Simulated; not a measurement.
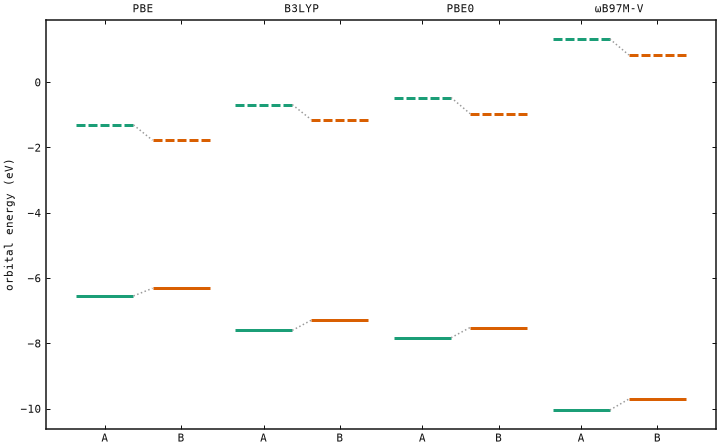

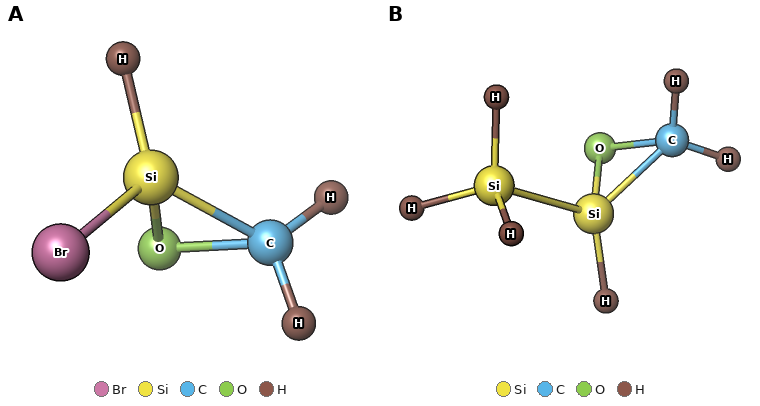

One change: A, CH₃BrOSi (SMILES Br[Si@H]1CO1), becomes B, CH₆OSi₂ (SMILES [SiH3][Si@@H]1CO1). Br on Si is replaced by SiH₃. HOMO (solid) and LUMO (dashed) computed in def2-TZVPP at PBE0-D4/def2-TZVP geometries, both minima by their frequencies, gas phase. Empty levels above zero depend strongly on the basis.

What does the change do to HOMO and LUMO?

PBE: the HOMO rises by 0.24 eV, the LUMO falls by 0.47 eV, and the separation goes from 5.24 to 4.53 eV. B3LYP: the HOMO rises by 0.31 eV, the LUMO falls by 0.46 eV, and the separation goes from 6.92 to 6.14 eV. PBE0: the HOMO rises by 0.31 eV, the LUMO falls by 0.49 eV, and the separation goes from 7.36 to 6.55 eV. ωB97M-V: the HOMO rises by 0.34 eV, the LUMO falls by 0.49 eV, and the separation goes from 11.37 to 10.54 eV.

Do the functionals agree on the effect?

They agree on the direction for both levels; the HOMO shift lies between 0.24 and 0.34 eV and the LUMO shift between −0.49 and −0.46 eV, while the separations themselves differ by up to 6.1 eV between functionals.
